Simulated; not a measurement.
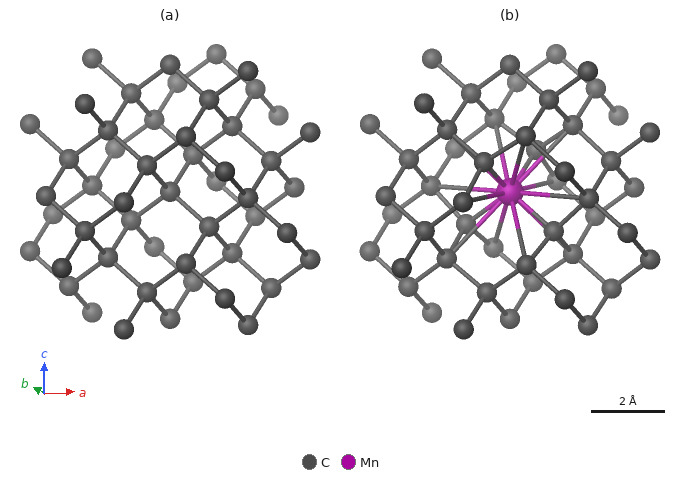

Left: perfect C. Right: the same region with one point defect, after relaxing the atoms in a supercell of 64 sites. The picture is a ball-and-stick view of the atoms within 4.6 Å of one point, in a slice 5.0 Å thick across the line of sight, seen slightly off an axis.

The calculation used an electronic-structure code, DFT, PBEsol, PAW, plane waves. (plane-wave cutoff 420 eV; k-point mesh 1 × 1 × 1; mesh shifted by (0.25, 0.25, 0.25); collinear spin) Fermi-Dirac smearing of 0.01 eV. A uniform background neutralises the charged cell. The axes drawn are those of the host's conventional cell.

Q: What kind of defect was made?

A: A carbon atom is replaced by manganese.

The charge state of the cell is −1.

Q: What does the relaxation do around it?

A: In the host the C atom has 4 C at 1.54 Å; the Mn atom ends with 4 C at 1.73 to 1.74 Å. Of the host's atoms, a carbon atom moves furthest from its site, by 0.20 Å. The cell ends without a net magnetic moment.

Limits of the set-up: the periodic images lie only 7.1 Å apart, so the values are limited by the cell's size; the cell is charged, on a uniform background, and energies carry no finite-size correction.

Time and hardware: a run of the calculation behind this (64 atoms in its input, 3 SCF iterations) took 31 s of wall time on 7 threads of Arm Neoverse V2. Launch command: `dft run in.yaml --threads 7 --pin off --max-ram 13300MiB --runs-dir r --events-out ev --progress --plain`. The machine was shared, so the time is rough. The program was a development build.
